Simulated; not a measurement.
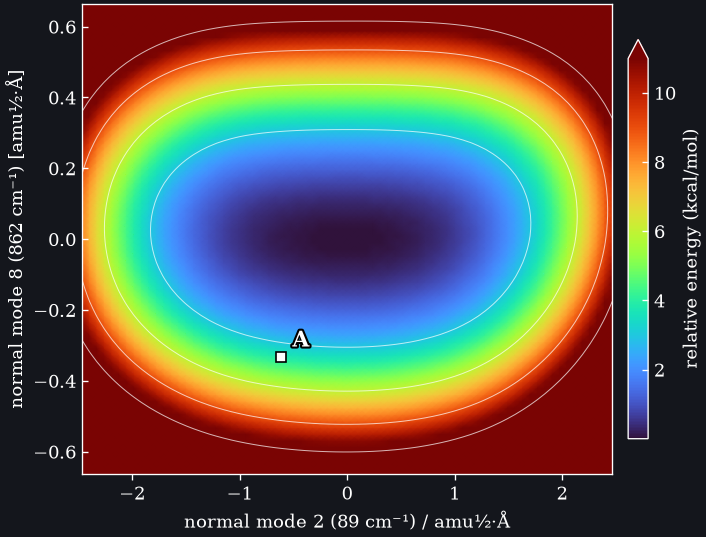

CH₃GeNO, SMILES O=C=[N][GeH3]. First axis: normal mode 2 (89 cm⁻¹). Second axis: normal mode 8 (862 cm⁻¹). Nothing is relaxed (straight displacements along the two mass-weighted modes). The scan uses a 9 × 9 grid. Points are written as (first, second). All energies are given in kcal/mol relative to the lowest grid point. These are results of an electronic-structure code, RKS B3LYP-D4/def2-TZVP, not measurements.

In the figure: a smooth colour map with a few white contour lines, one colour for all values above the top of the scale, the point A. Between grid points the surface is interpolated.

Is A at rest? If not, where is it pushed?

Answer. A, at (−0.62 amu½·Å, −0.332 amu½·Å), is not a stationary point. The computed force is 0.97 kcal/mol for each amu½·Å towards larger values of normal mode 2 (89 cm⁻¹) and 22 kcal/mol for each amu½·Å towards larger values of normal mode 8 (862 cm⁻¹).

The run behind this (7 atoms in its input) needed 13 min on one thread of Arm Neoverse V1. Command: `dft run input.yaml --threads 1 --pin off --max-ram 2560MiB --backend cpu --events-out ev --progress --plain --runs-dir out`. The host was shared, and the program was a development build.
